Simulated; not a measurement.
# Resistivity from frozen vibrations: Ru(0001) with 2 thermally displaced layers, 2x2

How much do lattice vibrations at 80 K scatter the electrons of Ru? Layers with random displacements are laid between perfect leads, and the resistance is followed against their length.

Calculated with an electronic-structure code; plane-wave DFT, PBE, PAW files; ballistic transport by layer matching (Landauer), zero bias; PAW set soft_1.

## (1) Starting point

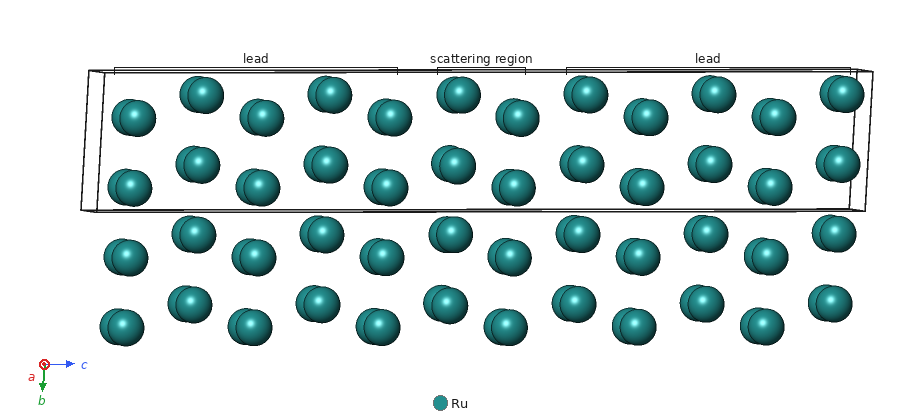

Start, viewed from the side, with the c axis across the page; ruthenium teal. 1×2×1 cells are drawn.

The cell holds 48 atoms: 48 Ru. Cell: a = 5.412 Å, b = 5.412 Å, c = 25.691 Å, α = 90.0°, β = 90.0°, γ = 120.0°. It derives from Ru. Regions: lead, 40 atoms (40 Ru); scattering region, 8 atoms (8 Ru). The structure is stacked along c, and the current runs across the ab planes.

## (2) With 2 displaced layers

Each atom of 2 layers is moved at random, by amounts drawn from a normal law 0.0259 Å wide in each direction from the Debye model (600 K) at 80 K. The layers about the cell's end stay perfect and serve as the lead. Disorder leaves little or no symmetry, which makes such runs dear. Energies from -0.05 to 0.05 eV in steps of 0.05 eV are too few for the program's thermal sum, so it prints no conductance; for a metal the transmission near the Fermi level serves, at a fraction of the cost.

The input, input.yaml:

```yaml
crystal:
  lattice:
    - [5.4116, 0.0, 0.0]
    - [-2.7058, 4.6865830751, 0.0]
    - [0.0, 0.0, 25.6914]
  atoms:
    - { symbol: Ru, position: [0.1666666667, 0.3333333333, 0.0416666667] }
    - { symbol: Ru, position: [0.1666666667, 0.8333333333, 0.0416666667] }
    - { symbol: Ru, position: [0.6666666667, 0.3333333333, 0.0416666667] }
    - { symbol: Ru, position: [0.6666666667, 0.8333333333, 0.0416666667] }
    - { symbol: Ru, position: [0.3333333333, 0.1666666667, 0.125] }
    - { symbol: Ru, position: [0.3333333333, 0.6666666667, 0.125] }
    - { symbol: Ru, position: [0.8333333333, 0.1666666667, 0.125] }
    - { symbol: Ru, position: [0.8333333333, 0.6666666667, 0.125] }
    - { symbol: Ru, position: [0.1666666667, 0.3333333333, 0.2083333333] }
    - { symbol: Ru, position: [0.1666666667, 0.8333333333, 0.2083333333] }
    - { symbol: Ru, position: [0.6666666667, 0.3333333333, 0.2083333333] }
    - { symbol: Ru, position: [0.6666666667, 0.8333333333, 0.2083333333] }
    - { symbol: Ru, position: [0.3333333333, 0.1666666667, 0.2916666667] }
    - { symbol: Ru, position: [0.3333333333, 0.6666666667, 0.2916666667] }
    - { symbol: Ru, position: [0.8333333333, 0.1666666667, 0.2916666667] }
    - { symbol: Ru, position: [0.8333333333, 0.6666666667, 0.2916666667] }
    - { symbol: Ru, position: [0.1666666667, 0.3333333333, 0.375] }
    - { symbol: Ru, position: [0.1666666667, 0.8333333333, 0.375] }
    - { symbol: Ru, position: [0.6666666667, 0.3333333333, 0.375] }
    - { symbol: Ru, position: [0.6666666667, 0.8333333333, 0.375] }
    - { symbol: Ru, position: [0.3372516314, 0.1741761867, 0.4595671756] }
    - { symbol: Ru, position: [0.3300698209, 0.6650210612, 0.4578020214] }
    - { symbol: Ru, position: [0.8359034206, 0.1663570378, 0.4590857814] }
    - { symbol: Ru, position: [0.8288237151, 0.6753182943, 0.458236183] }
    - { symbol: Ru, position: [0.1695436885, 0.3325791142, 0.5412847447] }
    - { symbol: Ru, position: [0.1711584249, 0.8378868998, 0.5414626284] }
    - { symbol: Ru, position: [0.6678293816, 0.3371202624, 0.5407898441] }
    - { symbol: Ru, position: [0.6605143241, 0.8355147119, 0.5409911068] }
    - { symbol: Ru, position: [0.3333333333, 0.1666666667, 0.625] }
    - { symbol: Ru, position: [0.3333333333, 0.6666666667, 0.625] }
    - { symbol: Ru, position: [0.8333333333, 0.1666666667, 0.625] }
    - { symbol: Ru, position: [0.8333333333, 0.6666666667, 0.625] }
    - { symbol: Ru, position: [0.1666666667, 0.3333333333, 0.7083333333] }
    - { symbol: Ru, position: [0.1666666667, 0.8333333333, 0.7083333333] }
    - { symbol: Ru, position: [0.6666666667, 0.3333333333, 0.7083333333] }
    - { symbol: Ru, position: [0.6666666667, 0.8333333333, 0.7083333333] }
    - { symbol: Ru, position: [0.3333333333, 0.1666666667, 0.7916666667] }
    - { symbol: Ru, position: [0.3333333333, 0.6666666667, 0.7916666667] }
    - { symbol: Ru, position: [0.8333333333, 0.1666666667, 0.7916666667] }
    - { symbol: Ru, position: [0.8333333333, 0.6666666667, 0.7916666667] }
    - { symbol: Ru, position: [0.1666666667, 0.3333333333, 0.875] }
    - { symbol: Ru, position: [0.1666666667, 0.8333333333, 0.875] }
    - { symbol: Ru, position: [0.6666666667, 0.3333333333, 0.875] }
    - { symbol: Ru, position: [0.6666666667, 0.8333333333, 0.875] }
    - { symbol: Ru, position: [0.3333333333, 0.1666666667, 0.9583333333] }
    - { symbol: Ru, position: [0.3333333333, 0.6666666667, 0.9583333333] }
    - { symbol: Ru, position: [0.8333333333, 0.1666666667, 0.9583333333] }
    - { symbol: Ru, position: [0.8333333333, 0.6666666667, 0.9583333333] }
kpoints:
  mp_grid: { grid: [5, 5, 1] }
hamiltonian:
  xc: pbe
  pseudopotentials: { kind: paw, paw: { folder: soft_1 } }
scf:
  occupations: { method: fermi_dirac, width: 0.1 }
output:
  transmission:
    leads: [[0, 8]]
    kmesh: [10, 10]
    e_range: [-0.05, 0.05]
    de: 0.05
  write_potential: true
  write_density: true
  volumetric_format: npy
```

Launch:

```console
dft run input.yaml --threads 4 --pin off --max-ram 15360MiB --backend cpu --events-out ev --progress --plain --runs-dir out
```

Numbers of over 12 decimals in the logs are rounded to 6 here.

The program printed:

```text
Engine: dft, aarch64-unknown-linux-gnu
Pseudopotentials: kind: paw
Pseudopotential: Ru, paw, valence charge 16, recommended cutoff 420 eV (normal), soft_1/Ru.paw
Functional definition: PBE
  parameter kappa = 0.804
  parameter beta = 0.066725
  exchange = pbe_x(kappa = kappa, mu = beta*pi^2/3)
  correlation = pbe_c(beta = beta)
Crystal: 48 atoms, lattice volume = 651.583 Å³
Basis set: ecut = 420 eV, 12691 PW (Γ)
Bands: 461, of which v1, the nominal top of the filled ones, is band 384 counted from 1 (383 counted from 0)
Symmetry: 1 space group operations
Space group: P1 (ITA 1), of the structure as read, at distance tolerance 8.7e-5 Å
k-points: 13 of 25 (time reversal used)
Non-local potential: Ru, projectors of the file, l = 0: 3, l = 1: 2, l = 2: 2, l = 3: 1
PAW form: soft (Blöchl's): semilocal exchange-correlation on the pseudo side does not see the compensation charge
PAW one-centre angular grid: Ru, 590 points (default); XC on 64 Gauss nodes
Initial density: superposition of atomic densities (chi_scale 0.1, normalization cell)
Initial wavefunctions: pseudopotential atomic-orbital guess
Functional: x = pbe(κ = 0.804, μ = 0.219515), c = pbe(β = 0.066725)
SCF iter   1: F=—  HF=-282209.024490 eV  |F-HF|=—  |Δ(HF+E_count)|=         —  Δρ=1.22e-1  dr2=9.34e1  ethr=3.10e-3  ⟨swp⟩=5.0  Hψ=19322  notcnv=0  defer=3
preconditioner: auto → Kerker (q_TF=auto, 2.804 Å⁻¹)  [metal: Δε(μ)=0.078 eV  Ē_g=5.263 eV  σ=0.100 eV  W_gap=0.19  n_scr=268 (ndim 8)  ℏωp=28.5 eV  f_vac=0.000  D(μ)=40.29/eV (n_scr^D=392)]
SCF iter   2: F=—  HF=-282185.561234 eV  |F-HF|=—  |Δ(HF+E_count)|=    2.35e1  Δρ=5.91e-2  dr2=2.12e1  ethr=3.10e-3  ⟨swp⟩=2.8  Hψ=12089  notcnv=0  defer=56
SCF iter   3: F=—  HF=-282179.224646 eV  |F-HF|=—  |Δ(HF+E_count)|=    6.34e0  Δρ=9.53e-3  dr2=2.65e-1  ethr=2.76e-3  ⟨swp⟩=2.0  Hψ=9310  notcnv=0  defer=56
SCF iter   4: F=—  HF=-282179.275854 eV  |F-HF|=—  |Δ(HF+E_count)|=   5.12e-2  Δρ=1.07e-3  dr2=4.48e-3  ethr=3.45e-5  ⟨swp⟩=2.1  Hψ=11253  notcnv=0  defer=56
SCF iter   5: F=—  HF=-282179.276672 eV  |F-HF|=—  |Δ(HF+E_count)|=   8.18e-4  Δρ=2.19e-4  dr2=1.76e-4  ethr=5.83e-7  ⟨swp⟩=3.0  Hψ=13331  notcnv=0  defer=56
SCF iter   6: F=—  HF=-282179.276673 eV  |F-HF|=—  |Δ(HF+E_count)|=   8.11e-7  Δρ=4.82e-5  dr2=1.10e-5  ethr=2.29e-8  ⟨swp⟩=2.6  Hψ=10836  notcnv=0  defer=56
SCF iter   7: F=—  HF=-282179.278010 eV  |F-HF|=—  |Δ(HF+E_count)|=   1.34e-3  Δρ=1.09e-5  dr2=6.56e-7  ethr=1.44e-9  ⟨swp⟩=2.0  Hψ=8431  notcnv=0  defer=56
SCF iter   8: F=-282179.278010 eV  HF=-282179.278010 eV  |F-HF|=1.33e-8  |Δ(HF+E_count)|=   1.12e-7  Δρ=1.62e-6  dr2=2.14e-8  ethr=1.30e-11  ⟨swp⟩=8.2  Hψ=13895  notcnv=0
SCF 1 converged in 8 iterations: F = -282179.278010 eV  dr2 = 2.14e-8
  greatest PAW one-centre occupation: 1.000 electrons in one spin orbital (limit 2), on the Ru atom at site 20 (counted from 0), in its partial waves of l = 0
transmission: 251 of 2496 steps passed
transmission: 500 of 2496 steps passed
[...]
transmission: 2496 of 2496 steps passed
SCF converged after 8 iterations
Free energy (F): -282179.278010 eV
Harris-Foulkes:  -282179.278010 eV  (|F-HF|=1.33e-8)
Internal energy: -282177.751681 eV  (E = F + TS)
E sigma→0 (E₀):  -282178.514845 eV
Entropy (-TS):   -1.526329 eV (-31.799 meV/atom)
Fermi energy:    23.336307 eV
--- Per-component energies (eV) ---
  E_band       = -2694.629873
  E_kinetic    = 22101.086635
  E_local      = -60953.724502  (includes V_loc(G=0)·N_el)
  E_nonlocal   = 19798.252205
  E_hartree    = 20208.915747
  E_xc         = -8167.823221
  E_vxc        = -10329.834676  (∫ρ·V_xc dr)
  E_paw        = -168071.563559  (= ΣΔE_a)
  E_vpaw       = -13728.277426  (= ΣTr[D̂ρ^β])
  E_aug_tail   = 0.030012  (compensation charges beyond the density's cutoff)
  E_ewald      = -107092.924998
  E_smearing   = -1.526329  (= −TS)
  E_closure    = -0.000000  (closes the sum)
  Σ components = -282179.278010   (vs F -282179.278010, Δ=0.00e0)
--- Band table (eV; the first three rows and the last of 13) ---
  k-point 0: bands = [... 380 lower, 23.8813, 23.8841, 24.3599, 24.3617, 24.3748, 24.3779, 24.4981, 24.5139, ... 73 higher]
  k-point 1: bands = [... 380 lower, 23.4796, 23.4892, 23.4965, 23.8229, 23.8397, 24.0167, 24.0328, 24.1098, ... 73 higher]
  k-point 2: bands = [... 380 lower, 22.9574, 23.0078, 23.0181, 23.0949, 23.1705, 23.1812, 23.3617, 23.3717, ... 73 higher]
  k-point 12: bands = [... 380 lower, 23.0918, 23.1141, 23.1351, 23.3183, 23.3334, 23.3666, 23.3710, 23.3782, ... 73 higher]
--- Transmission ---
  basis      : 223 plane waves across, 48 finite elements along
  points     : 52, standing for a mesh of 10 x 10
  energies   : 3 from -0.050000 to 0.050000 eV about the Fermi level, 0.050000 eV apart; the leads are filled to 0.000000 eV, and channels, transmission and decay are at 0.000000 eV
  crystal 0  : Ru8, at the sites [0, 8], period 4.2819 Å, over 21.41 Å; its Hamiltonian steps by up to 0.5 meV
    offset         : up to 0.0000 Å between an atom of the period and one for which it stands
    channels       : 5.160000e0 a spin
    conductance    : none, the energies end too early or step too widely for 300 K: set another output.transmission.e_range or a lower de, or, where they end at an eighth of basis.ecutwfc, a higher one
  junction   : crystal 0 to crystal 0, 0.70 to 22.11 Å
    transmission   : 5.099866e0 a spin
    conductance    : none, the energies end too early or step too widely for 300 K: set another output.transmission.e_range or a lower de, or, where they end at an eighth of basis.ecutwfc, a higher one
```

Elapsed: 11 min, on 4 threads of Arm Neoverse V1, shared host; peak memory 6.5 GiB.

This step gave:

* free energy: -282179.2780 eV
* energy at zero smearing: -282178.5148 eV
* Fermi energy: 23.34 eV
* cell area: 25.36 Å²
* transmission per spin nearest the Fermi level: 5.100
* open channels per spin nearest the Fermi level: 5.16
* step of the lead's potential: 0.5 meV

Per spin. The transmission, zone mean by energy, zero at the Fermi level:

```tsv
energy (eV)	transmission, zone mean
-0.0500	5.11
0.0000	5.10
0.0500	5.51
```

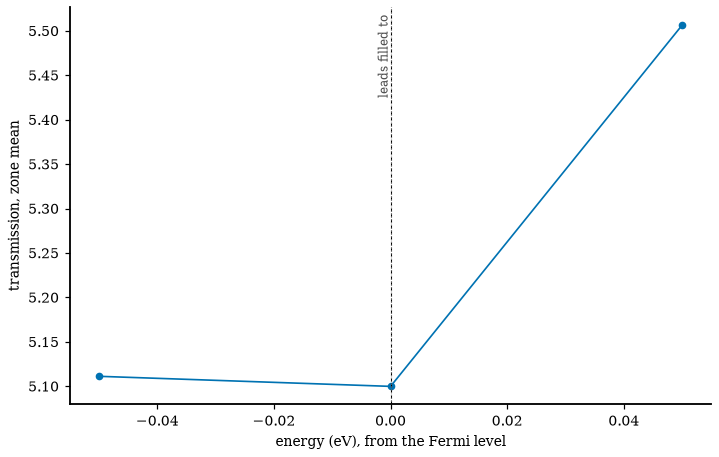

Transmission, zone mean, plotted against energy.

Per spin. Open channels, zone mean, lead against energy, zero at the Fermi level:

```tsv
energy (eV)	open channels, zone mean, lead
-0.0500	5.16
0.0000	5.16
0.0500	5.64
```

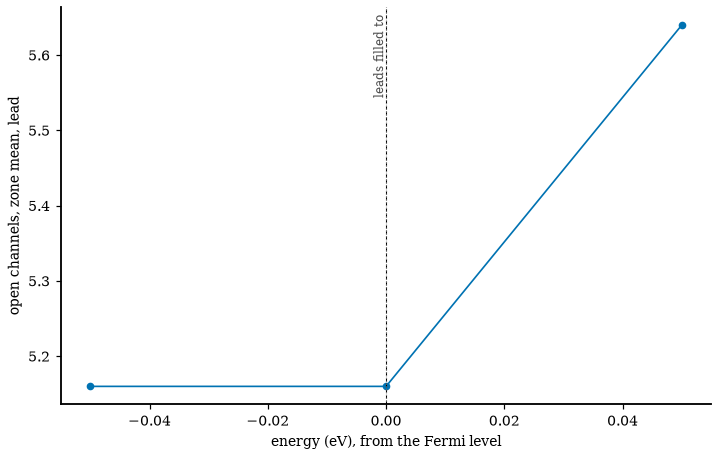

Open channels, zone mean, lead, plotted against energy.

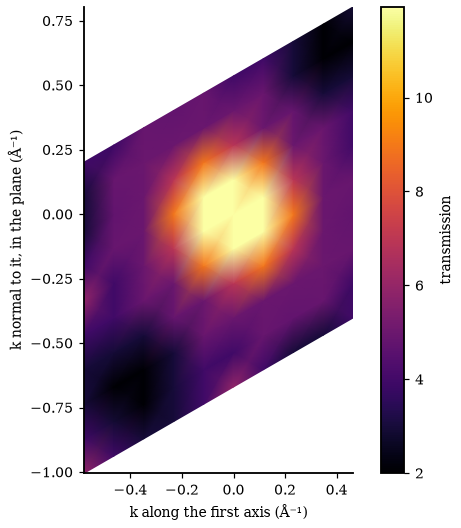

Transmission over k1 and k2. At 0.0000 eV from the Fermi level.

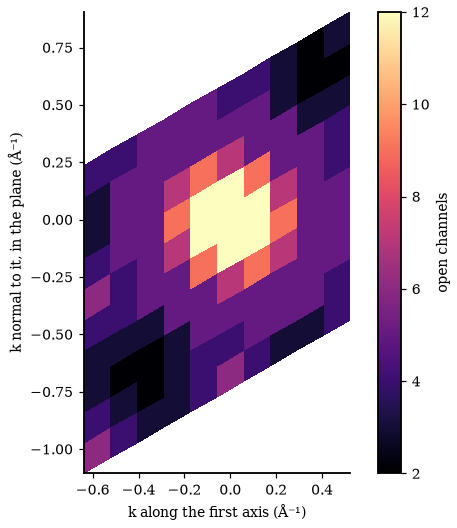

Open channels over k1 and k2. At 0.0000 eV from the Fermi level.

Over the solved energies the transmission per spin lies between 5.10 and 5.51, out of 5.32 channels of the lead on average (up to 5.64).

(Continued in part 2 of 3.)

[Logs are printed without paths, hosts, clocks, repeated set-up lines and the standing remarks that a program may print on its own settings, such as how far it seeks lower states.]

[Hosts, paths, dates, database ids (printed as entryN), source tags and the programs' standing remarks are cut or masked in the printed files.]
